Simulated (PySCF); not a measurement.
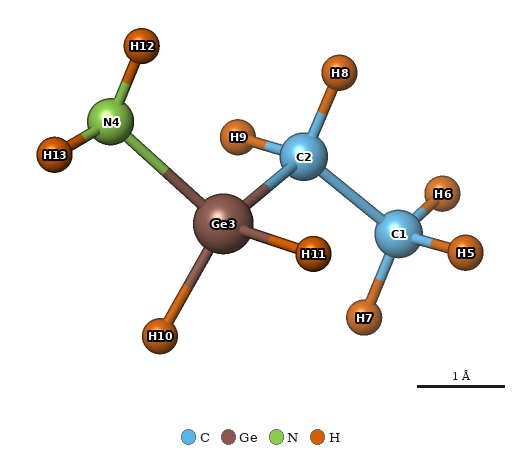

Figure 1. The structure as given in the input (ball-and-stick view, seen at a tilt; atoms are numbered from 1 in the order of the input). Sticks mark near contacts. Bond lengths as drawn: C–C 1.52 Å, C–Ge 1.95 Å, C–H 1.10 Å, Ge–H 1.54 to 1.56 Å, Ge–N 1.84 Å and H–N 1.02 Å.

**What a change does: excited-state calculation on C2H9GeN**

System: C2H9GeN.
Method of run A: TDDFT HF/def2-SVPD, vertical, gas phase, core orbitals frozen in the response (PySCF 2.14.0).

The geometry comes from this level: PBE0-D3(BJ)/def2-SVP. Text and figures count atoms from 1; the logs count them from 0 in places.

Input, run A:
```
{"job": {"kind": "uv", "xc": "HF", "basis": "def2-SVPD", "ip": true}, "charge": 0, "multiplicity": 1}
C     -1.924329    -0.257277    -0.680594
C     -0.623186    -0.603047     0.032583
Ge     0.870191     0.555868    -0.465170
N      2.364390    -0.004169     0.455491
H     -2.246757     0.773605    -0.462783
H     -2.745727    -0.926341    -0.378200
H     -1.822829    -0.340983    -1.774597
H     -0.748288    -0.535372     1.126611
H     -0.314120    -1.639684    -0.177920
H      1.211091     0.415668    -1.963898
H      0.471798     2.035414    -0.197260
H      2.302923     0.120362     1.463081
H      3.230474     0.426800     0.141782
```

The first line tells a small driver script what to run in PySCF; the rest is the geometry in Å.

Launched with:
```bash
OMP_NUM_THREADS=1 python <driver script> task.json out
```

Hardware: 1 CPU thread, shared host.

Output (run A):
```
final grid: 94800 points
cycle   1  E = -2210.3996584935  dE = -4.826e-01  |g| = 3.783e-01  |ddm| = 3.922e+00
cycle   2  E = -2210.4416389176  dE = -4.198e-02  |g| = 1.537e-01  |ddm| = 8.663e-01
cycle   3  E = -2210.4463149350  dE = -4.676e-03  |g| = 5.843e-02  |ddm| = 2.492e-01
cycle   4  E = -2210.4471375159  dE = -8.226e-04  |g| = 6.109e-03  |ddm| = 1.270e-01
cycle   5  E = -2210.4471558880  dE = -1.837e-05  |g| = 1.889e-03  |ddm| = 2.421e-02
cycle   6  E = -2210.4471577727  dE = -1.885e-06  |g| = 6.884e-04  |ddm| = 8.072e-03
cycle   7  E = -2210.4471580528  dE = -2.801e-07  |g| = 2.087e-04  |ddm| = 2.279e-03
cycle   8  E = -2210.4471580927  dE = -3.987e-08  |g| = 6.412e-05  |ddm| = 1.092e-03
cycle   9  E = -2210.4471580955  dE = -2.775e-09  |g| = 2.153e-05  |ddm| = 1.915e-04
cycle  10  E = -2210.4471580958  dE = -3.515e-10  |g| = 6.142e-06  |ddm| = 7.083e-05
converged SCF energy = -2210.4471580958

Static polarisability (au): isotropic 61.318, principal 55.521 59.294 69.139

Singlet excitations
state   eV       nm        f      main configurations
  1   7.3671    168.3   0.02710   H->L 0.54, H->L+1 0.11
  2   8.5938    144.3   0.03203   H->L+1 0.38, H->L+2 0.18, H->L+3 0.10
  3   8.9112    139.1   0.03894   H->L+2 0.36, H-1->L+1 0.11, H->L 0.11
  4   9.0017    137.7   0.02577   H-1->L 0.34, H-1->L+2 0.11, H->L 0.09
  5   9.1161    136.0   0.13576   H-1->L+1 0.38, H->L+3 0.14
  6   9.3794    132.2   0.08393   H-2->L 0.29, H-1->L 0.11
  7   9.5582    129.7   0.04053   H->L+8 0.21, H->L+7 0.13
  8   9.8730    125.6   0.33998   H-1->L+2 0.43
  9  10.1125    122.6   0.05319   H->L+7 0.28, H-2->L+1 0.16, H->L+5 0.12
 10  10.1697    121.9   0.06295   H-2->L 0.18, H->L+3 0.14, H-2->L+1 0.13

Triplet excitations (Tamm-Dancoff, eV): 6.7678 7.9373 8.0990 8.4246
Vertical ionisation energy (delta-SCF) = 8.3191 eV
```

The input of run B differs as follows (lines with − go, lines with + come):
```diff
-"xc": "HF"
+"xc": "PBE"
```

Predict how the results change.

The total energies belong to different methods, so their difference says nothing on which is more stable or more accurate. The HOMO goes from −10.61 to −5.78 eV. The LUMO goes from 2.37 to −0.37 eV. The dipole moment goes from 0.89 to 0.78 D. The lowest excitation goes from 7.37 to 5.52 eV. The strongest computed line goes from 9.87 to 6.39 eV (the strongest in each run, whichever transition that is). The method changes from HF to PBE. Exact exchange removes part of the self-interaction error of semilocal functionals, which pushes filled and empty levels apart. The SCF takes 12 iterations against 10.

Output (run B):
```
coarse grid: 45144 points
cycle   1  E = -2212.4117461520  dE = -5.637e-01  |g| = 8.080e-01  |ddm| = 4.349e+00
cycle   2  E = -2212.0907049170  dE =  3.210e-01  |g| = 1.424e+00  |ddm| = 2.830e+00
cycle   3  E = -2212.5254804301  dE = -4.348e-01  |g| = 2.055e-01  |ddm| = 2.043e+00
cycle   4  E = -2212.5348806520  dE = -9.400e-03  |g| = 5.116e-02  |ddm| = 3.706e-01
cycle   5  E = -2212.5353611873  dE = -4.805e-04  |g| = 2.231e-02  |ddm| = 9.085e-02
cycle   6  E = -2212.5354905751  dE = -1.294e-04  |g| = 5.567e-03  |ddm| = 3.212e-02
cycle   7  E = -2212.5354981694  dE = -7.594e-06  |g| = 1.067e-03  |ddm| = 8.186e-03
final grid: 94800 points
cycle   8  E = -2212.5354810249  dE =  2.573e-07  |g| = 1.585e-03  |ddm| = 9.854e-03
cycle   9  E = -2212.5354799714  dE =  1.054e-06  |g| = 2.616e-03  |ddm| = 5.402e-03
cycle  10  E = -2212.5354816511  dE = -1.680e-06  |g| = 2.825e-04  |ddm| = 3.529e-03
cycle  11  E = -2212.5354816714  dE = -2.030e-08  |g| = 6.543e-05  |ddm| = 5.120e-04
cycle  12  E = -2212.5354816723  dE = -8.299e-10  |g| = 7.997e-06  |ddm| = 8.847e-05
converged SCF energy = -2212.5354816723

Static polarisability (au): isotropic 68.913, principal 60.958 66.404 79.377

Singlet excitations
state   eV       nm        f      main configurations
  1   5.5185    224.7   0.01314   H->L 0.97
  2   5.8045    213.6   0.01290   H->L+1 0.97
  3   6.3852    194.2   0.03330   H->L+2 0.96
  4   6.7239    184.4   0.00245   H-1->L 0.88, H->L+3 0.11
  5   6.8192    181.8   0.01321   H->L+3 0.85, H-1->L 0.10
  6   7.0722    175.3   0.00044   H-1->L+1 0.97
  7   7.2644    170.7   0.00474   H->L+4 0.80, H->L+5 0.18
  8   7.3996    167.6   0.01206   H->L+5 0.60, H-2->L 0.19, H->L+4 0.10
  9   7.4474    166.5   0.03230   H->L+6 0.66, H-2->L 0.23
 10   7.4848    165.6   0.02312   H-2->L 0.56, H->L+6 0.32

Triplet excitations (Tamm-Dancoff, eV): 5.2190 5.6604 6.1650 6.5549
Vertical ionisation energy (delta-SCF) = 8.9893 eV
```

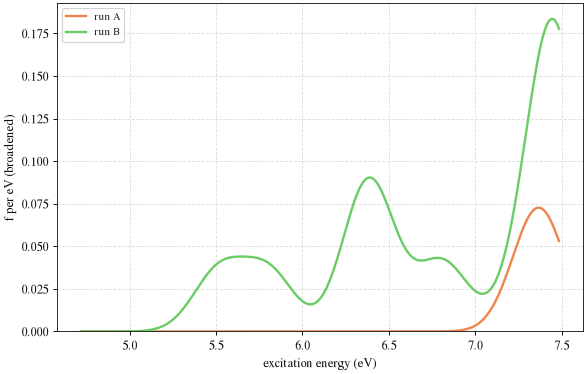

Figure 2. Absorption of the two runs from their computed states, each broadened by a Gaussian of 0.35 eV full width; the range ends where the shorter list of states ends.

The two runs side by side:

```tsv
quantity	run A	run B
outcome	converged	converged
total energy (hartree)	−2210.447158	−2212.535482
HOMO (eV)	−10.61	−5.78
LUMO (eV)	2.37	−0.37
dipole moment (D)	0.89	0.78
lowest excitation (eV)	7.37	5.52
SCF iterations	10	12
strongest computed line (eV)	9.87	6.39
basis functions	170	170
wall time (shared host)	20 s	48 s
```

For both runs: Spin–orbit coupling is left out, which matters for the heavy atoms.

Hardware used for the timed runs behind this: one thread of Arm Neoverse V2. The machines were shared with other jobs.
